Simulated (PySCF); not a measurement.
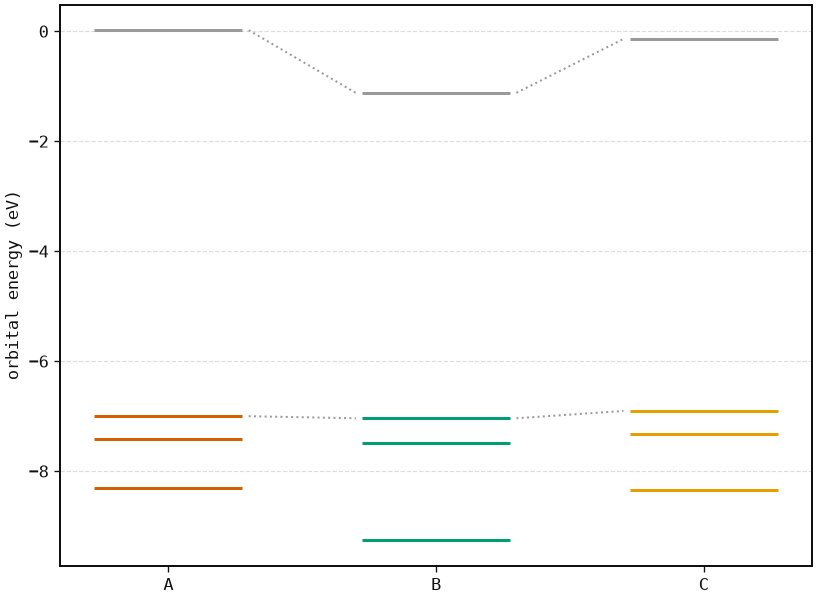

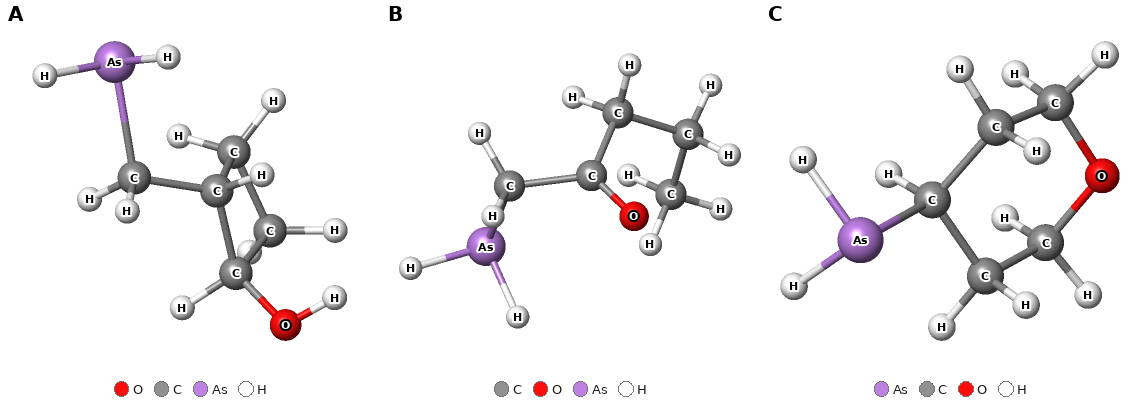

Related molecules: A is C₅H₁₁AsO, SMILES O[C@@H]1CC[C@H]1C[AsH2]; B is C₅H₁₁AsO, SMILES CCCC(=O)C[AsH2]; C is C₅H₁₁AsO, SMILES [AsH2]C1CCOCC1. Frontier orbital energies, B3LYP/def2-SVPD with PySCF 2.14.0, at a GFN2-xTB geometry (no frequency check); drawn are at most three filled levels and, in grey, the LUMO with any level within 0.03 eV of it; dotted lines join the HOMOs and the LUMOs.

Q: What does the change do to the frontier levels?

A: From A to B the HOMO hardly moves and the LUMO falls by 1.14 eV, so the separation goes from 7.02 to 5.92 eV. From A to C the HOMO rises by 0.10 eV and the LUMO falls by 0.16 eV, so the separation goes from 7.02 to 6.77 eV.

Limits of at least one run: empty levels above zero depend strongly on the basis; one conformer of a flexible molecule; the tight-binding geometry is rougher than a DFT one and adds to the error.

Cost: 3 timed runs behind this (TDDFT B3LYP/def2-SVPD; inputs of 18 atoms) took 1.8 to 1.9 min of wall time each, on one thread of Arm Neoverse N1. The hosts were shared with other jobs, which can slow a run.
